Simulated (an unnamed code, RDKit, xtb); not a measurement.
# C6H8Br+: ranking a sample of isomers

A sample of isomers of C6H8Br+ (charge +1) is drawn. Aim: find which of them has the lowest free energy at 298.15 K, then its properties. The sample is small against all isomers, and the most stable one of this formula need not be in it.

The funnel: GFN2-xTB relaxations, single points with a density functional, relaxations at B3LYP/def2-SVP, harmonic vibrations (at GFN2-xTB), and a last energy at a higher level. All values are calculated.

## (1) Drawing up candidates

Isomers were taken from a list of plausible structures; this is a sample, not all of them. That gives 4 candidates.

```csv
label,SMILES,spin
c162,C=C/C=C/[C+](C)Br,singlet
c265,C[C+]1C=C[C@H](Br)C1,singlet
c839,C[C@H](CBr)c1c[cH+]1,singlet
c934,C[C+](C)C1=C[C@@H]1Br,singlet
```

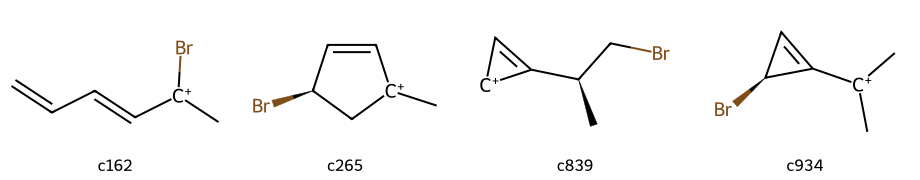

Structural formulas of the candidates.

Candidates are built by distance geometry, with a force field where one applies, in up to four conformers (letters a to d).

## (2) Search with GFN2-xTB

All 8 starts are relaxed the same way. One of them, c265a (taken from a list of plausible isomers, embedded by distance geometry and MMFF94), in full:

Contents of start.xyz:

```xyz
15
c265a
C     -1.831352     0.724795    -0.660395
C     -1.245823    -0.264589     0.227991
C     -0.472188    -1.396193    -0.134682
C     -0.035756    -2.083229     0.913472
C     -0.552865    -1.416050     2.186378
C     -1.275893    -0.157765     1.761302
Br    -1.706475    -2.656125     3.154170
H     -2.887685     0.821490    -0.451147
H     -1.667322     0.462334    -1.719369
H     -1.385785     1.742114    -0.472600
H     -0.284807    -1.633941    -1.173576
H      0.491311    -3.023868     0.901057
H      0.307270    -1.182394     2.826104
H     -0.739638     0.732819     2.097819
H     -2.295044    -0.115398     2.106554
```

Launch:

```sh
xtb start.xyz --gfn 2 --opt --chrg 1
```

Standard output, shortened:

```text
* xtb version 6.7.1
[...]
          :  # basis functions                  42          :
[...]
          :  # electrons                        38          :
[...]
          :  Hamiltonian                  GFN2-xTB          :
[...]
          :  net charge                          1          :
          :  unpaired electrons                  0          :
[...]
   *** convergence criteria satisfied after 15 iterations ***
[...]
   *** GEOMETRY OPTIMIZATION CONVERGED AFTER 36 ITERATIONS ***
[...]
   *** convergence criteria satisfied after 3 iterations ***
[...]
         ::                     SUMMARY                     ::
         :::::::::::::::::::::::::::::::::::::::::::::::::::::
         :: total energy             -20.524528891371 Eh    ::
         :: gradient norm              0.000730356165 Eh/a0 ::
         :: HOMO-LUMO gap              1.201655554209 eV    ::
         ::.................................................::
         :: SCC energy               -20.808819874702 Eh    ::
         :: -> isotropic ES            0.096893599823 Eh    ::
         :: -> anisotropic ES         -0.015001401909 Eh    ::
         :: -> anisotropic XC          0.017810888696 Eh    ::
         :: -> dispersion             -0.010063011307 Eh    ::
         :: repulsion energy           0.284290983331 Eh    ::
         :: add. restraining           0.000000000000 Eh    ::
         :: total charge               1.000000000028 e     ::
         :::::::::::::::::::::::::::::::::::::::::::::::::::::
[...]
        19        2.0000           -0.5728682             -15.5885 (HOMO)
        20                         -0.5287081             -14.3869 (LUMO)
[...]
     #   Z          covCN         q      C6AA      α(0)
     1   6          3.755    -0.141    23.278     6.879
     2   6          3.035     0.113    25.482     8.280
     3   6          2.953    -0.023    28.574     8.768
     4   6          3.158     0.038    26.853     8.472
     5   6          3.841     0.049    19.725     6.318
     6   6          3.886    -0.087    22.112     6.685
     7  35          1.110    -0.042   186.180    22.000
     8   1          0.924     0.161     1.319     1.796
     9   1          0.924     0.139     1.468     1.894
    10   1          0.925     0.112     1.681     2.027
    11   1          0.926     0.117     1.638     2.001
    12   1          0.926     0.129     1.542     1.942
    13   1          0.925     0.132     1.518     1.927
    14   1          0.924     0.148     1.402     1.852
[...]
     #   Z sym  total        # sym  WBO       # sym  WBO       # sym  WBO
 ---------------------------------------------------------------------------
     1   6      3.980 --     2      1.154    10      0.968     9      0.913
                             8      0.866
     2   6      3.917 --     3      1.342     1      1.154     6      1.097
     3   6      3.978 --     4      1.559     2      1.342    11      0.956
     4   6      3.932 --     3      1.559     5      1.082    12      0.957
                             7      0.108
     5   6      3.953 --     4      1.082     6      1.006    13      0.931
                             7      0.886
     6   6      3.989 --     2      1.097     5      1.006    15      0.899
                            14      0.894
     7  35      1.153 --     5      0.886     4      0.108
     8   1      0.974 --     1      0.866
     9   1      0.977 --     1      0.913
[...]
molecular dipole:
                 x           y           z       tot (Debye)
 q only:       -1.769      -0.750       1.125
   full:       -1.611      -0.838       1.200       5.532
molecular quadrupole (traceless):
[...]
          | TOTAL ENERGY              -20.524528891371 Eh   |
          | GRADIENT NORM               0.000730356165 Eh/α |
          | HOMO-LUMO GAP               1.201655554209 eV   |
           -------------------------------------------------
[...]
```

Hardware: 4 threads of Arm Neoverse V1, shared host.

## (3) Distinct minima at GFN2-xTB

8 of the 8 relaxations converged; 1 ended on a minimum already found. 7 distinct structures remain:

```
label  start           SMILES after     spin  energy (kcal/mol)
c265a  drawn   C[C+]1C=C[C@H](Br)C1  singlet                0.0
c162b  drawn      C=C/C=C/[C+](C)Br  singlet               21.0
c162a  drawn      C=C/C=C/[C+](C)Br  singlet               23.0
c934a  drawn  C[C+](C)C1=C[C@@H]1Br  singlet               45.6
c839b  drawn   C[C@H](CBr)c1c[cH+]1  singlet               50.2
c839d  drawn   C[C@H](CBr)c1c[cH+]1  singlet               51.1
c839a  drawn   C[C@H](CBr)c1c[cH+]1  singlet               53.7
```

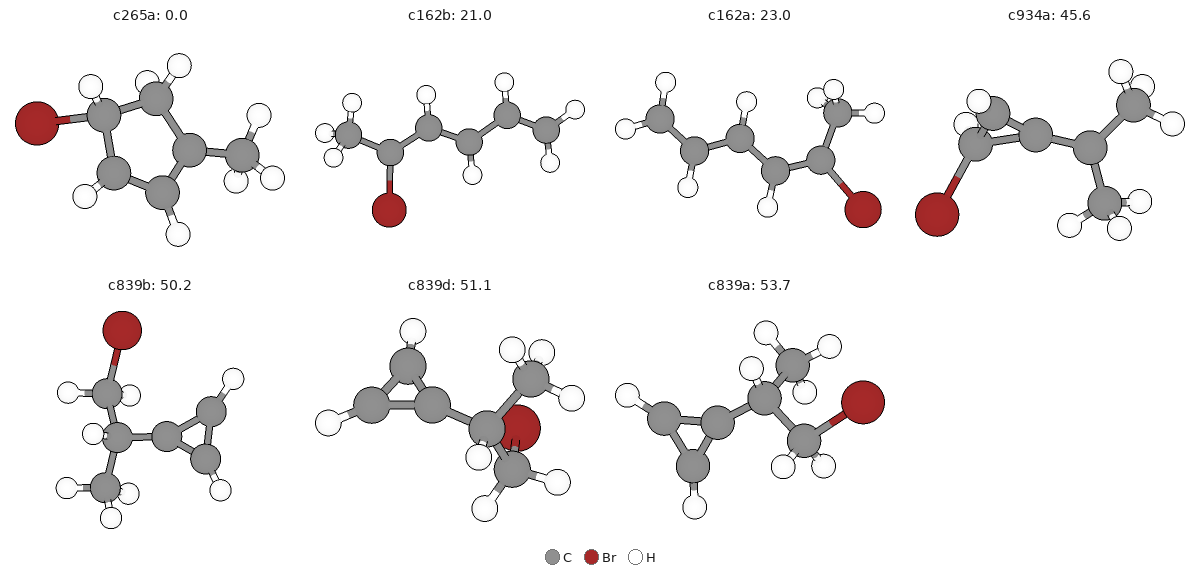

The 7 lowest minima that did not fall apart, with their GFN2-xTB energies in kcal/mol.

## (4) Single points on the low minima

A choice of the minima (the low ones first, few conformers of a pattern, up to a cap) and the lowest that fell apart get a single point at r2SCAN-D4/def2-SVP on the tight-binding geometry, and one at HF/STO-3G for comparison. The lowest singlets are also tried as triplets at the same geometry (label ending in t). The first, c265a:

Contents of input.yaml:

```yaml
basis:
  gaussian:
    orbitals: def2-SVP
crystal:
  periodic: [false, false, false]
  atoms:
    - {symbol: C, position_ang: [-1.834143, 0.737494, -0.628886]}
    - {symbol: C, position_ang: [-1.208845, -0.230645, 0.250432]}
    - {symbol: C, position_ang: [-0.609546, -1.436587, -0.145178]}
    - {symbol: C, position_ang: [-0.120335, -2.095984, 0.949002]}
    - {symbol: C, position_ang: [-0.448883, -1.376405, 2.188953]}
    - {symbol: C, position_ang: [-1.117071, -0.088142, 1.717305]}
    - {symbol: Br, position_ang: [-1.762048, -2.642723, 3.059844]}
    - {symbol: H, position_ang: [-2.770600, 0.313142, -1.010677]}
    - {symbol: H, position_ang: [-1.230332, 0.906395, -1.523452]}
    - {symbol: H, position_ang: [-2.062100, 1.677628, -0.133807]}
    - {symbol: H, position_ang: [-0.542320, -1.781065, -1.162372]}
    - {symbol: H, position_ang: [0.397126, -3.041642, 0.940884]}
    - {symbol: H, position_ang: [0.356038, -1.261419, 2.913322]}
    - {symbol: H, position_ang: [-0.527901, 0.797256, 1.981311]}
    - {symbol: H, position_ang: [-2.101090, 0.076698, 2.166397]}
total_charge: 1
hamiltonian:
  xc: {name: r2SCAN}
  dispersion: d4
scf:
  lower_state_search: "off"
```

Launch:

```sh
dft run input.yaml --threads 4 --pin off --max-ram 7830MiB --events-out events.jsonl --progress --plain --runs-dir runs
```

Standard output, shortened:

```text
Warning: RAYON_NUM_THREADS=4 ignored (pool sized by the plan → 4); use --threads N
Functional definition: r2SCAN
  name "r2SCAN"
[...]
1757 factors; their error is unknown
[...]
mean field -76373.62432441 eV, -2806.6789260202 hartree, gradient 6.1e-6 eV, S^2 0.000000; 0 other end points of the search recorded, 0 dependent functions left out
reference -76373.62433458 eV, -2806.6789263938 hartree; 39, 39 occupied and 117, 117 virtual orbitals, 1757 factors
Total energy: -76373.72079292 eV, -2806.6824711726 hartree
Checks for a lower state left out: stability, starts, cluster_reference, orbital_swaps, neighbouring_geometries, increment
```

Wall time 2.6 s (4 threads of Arm Neoverse V1, shared host); peak memory 0.23 GiB.

Relative energies in kcal/mol, each column from its lowest structure that stays in one piece:

| label | SMILES | spin | GFN2-xTB | HF/STO-3G | r2SCAN-D4/def2-SVP |
| --- | --- | --- | --- | --- | --- |
| c265a | C[C+]1C=C[C@H](Br)C1 | singlet | 0.0 | 0.0 | 0.0 |
| c162b | C=C/C=C/[C+](C)Br | singlet | 21.0 | 32.5 | 11.4 |
| c162a | C=C/C=C/[C+](C)Br | singlet | 23.0 | 34.1 | 13.0 |
| c934a | C[C+](C)C1=C[C@@H]1Br | singlet | 45.6 | 74.6 | 50.1 |
| c162bt | C=C/C=C/[C+](C)Br | triplet | – | – | 52.1 |
| c265at | C[C+]1C=C[C@H](Br)C1 | triplet | – | – | 54.4 |

## (5) Relaxing the best candidates

3 candidates are relaxed at B3LYP/def2-SVP (chosen among the lowest in one piece, one conformer a pattern). The first, c265a:

Contents of input.yaml:

```yaml
crystal:
  periodic: [false, false, false]
  atoms:
    - symbol: C
      position_ang: [-1.834143, 0.737494, -0.628886]
    - symbol: C
      position_ang: [-1.208845, -0.230645, 0.250432]
    - symbol: C
      position_ang: [-0.609546, -1.436587, -0.145178]
    - symbol: C
      position_ang: [-0.120335, -2.095984, 0.949002]
    - symbol: C
      position_ang: [-0.448883, -1.376405, 2.188953]
    - symbol: C
      position_ang: [-1.117071, -0.088142, 1.717305]
    - symbol: Br
      position_ang: [-1.762048, -2.642723, 3.059844]
    - symbol: H
      position_ang: [-2.770600, 0.313142, -1.010677]
    - symbol: H
      position_ang: [-1.230332, 0.906395, -1.523452]
    - symbol: H
      position_ang: [-2.062100, 1.677628, -0.133807]
    - symbol: H
      position_ang: [-0.542320, -1.781065, -1.162372]
    - symbol: H
      position_ang: [0.397126, -3.041642, 0.940884]
    - symbol: H
      position_ang: [0.356038, -1.261419, 2.913322]
    - symbol: H
      position_ang: [-0.527901, 0.797256, 1.981311]
    - symbol: H
      position_ang: [-2.101090, 0.076698, 2.166397]
basis:
  gaussian:
    orbitals: def2-SVP
total_charge: 1
hamiltonian:
  xc: {name: B3LYP}
scf:
  lower_state_search: "off"
relax:
  f_tol: 0.006
```

Launch:

```sh
dft run input.yaml --threads 4 --pin off --max-ram 7830MiB --events-out events.jsonl --progress --plain --runs-dir runs
```

Standard output, shortened:

```text
Warning: RAYON_NUM_THREADS=4 ignored (pool sized by the plan → 4); use --threads N
[...]
Functional definition: B3LYP
  name "B3LYP"
[...]
1770 factors; integrals over basis functions are off by at most 2.8e-4 eV
[...]
mean field -76378.51124273 eV, -2806.8585169558 hartree, gradient 7.4e-6 eV, S^2 0.000000; 0 other end points of the search recorded, 0 dependent functions left out
[...]
reference -76378.51154154 eV, -2806.8585279372 hartree; 39, 39 occupied and 117, 117 virtual orbitals, 1770 factors
relax step   1: F+E_penalty+E_count = -76378.51124273 eV  Δ(F+E_penalty+E_count) = +0.000e0 eV  max|allowed force component| = 5.407e-1 eV/Å  Δτ_max = 0.0000 Å  (18 SCF iters, accepted)
[...]
relax step   6: F+E_penalty+E_count = -76378.57261343 eV  Δ(F+E_penalty+E_count) = -1.640e-3 eV  max|allowed force component| = 3.228e-2 eV/Å  Δτ_max = 0.0263 Å  (21 SCF iters, accepted)
[...]
Atom 6 at    -1.706739    -2.686046     3.116169 Å, force    -0.001509    -0.001596     0.001265 eV/Å
Atom 7 at    -2.897267     0.536470    -0.685065 Å, force     0.001261     0.000688     0.000555 eV/Å
Atom 8 at    -1.436287     0.691589    -1.690946 Å, force     0.001091     0.001379     0.001001 eV/Å
Atom 9 at    -1.720011     1.780193    -0.266773 Å, force     0.001063     0.000021    -0.001655 eV/Å
Atom 10 at    -0.401102    -1.740705    -1.200218 Å, force    -0.001213    -0.000559     0.000118 eV/Å
Atom 11 at     0.453708    -3.037314     0.951831 Å, force     0.000082     0.000154     0.000411 eV/Å
Atom 12 at     0.333990    -1.248550     2.906440 Å, force    -0.000751    -0.000020    -0.000045 eV/Å
Atom 13 at    -0.651817     0.789434     2.030215 Å, force    -0.000423     0.000062     0.000520 eV/Å
Atom 14 at    -2.218442    -0.000957     2.110660 Å, force    -0.000752    -0.000386    -0.000147 eV/Å
Dipole moment:     0.370965     0.872758    -1.028697 e Å
Checks for a lower state left out: stability, starts, cluster_reference, orbital_swaps, neighbouring_geometries, increment
```

Run time: 62 s. Hardware: 4 threads of Arm Neoverse V1, shared host; peak memory 0.45 GiB.

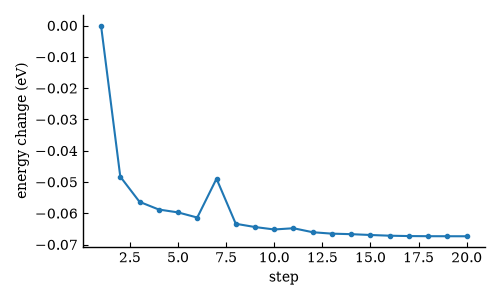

Energy along the run, all evaluated steps.

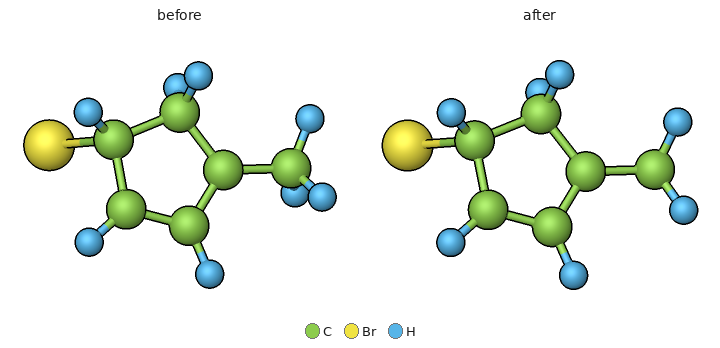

Before and after, at one scale.

After the run. Bond lengths: C1–C2 1.470 Å, C2–C3 1.408 Å, C3–C4 1.382 Å, C4–C5 1.481 Å, C2–C6 1.492 Å, C5–C6 1.534 Å, C5–Br7 1.982 Å, C1–H8 1.111 Å, C1–H9 1.098 Å, C1–H10 1.101 Å, C3–H11 1.091 Å, C4–H12 1.094 Å, C5–H13 1.100 Å, C6–H14 1.107 Å, C6–H15 1.104 Å. Some angles: C1–C2–C3 126.0°, C1–C2–C6 123.8°, C3–C2–C6 110.3°, C2–C3–C4 109.0°, C3–C4–C5 111.9°, C4–C5–C6 104.1°, C4–C5–Br7 104.3°, C6–C5–Br7 114.0°, C2–C6–C5 104.6°, C2–C1–H8 107.1°.

(Part 1 of 2 ends here.)
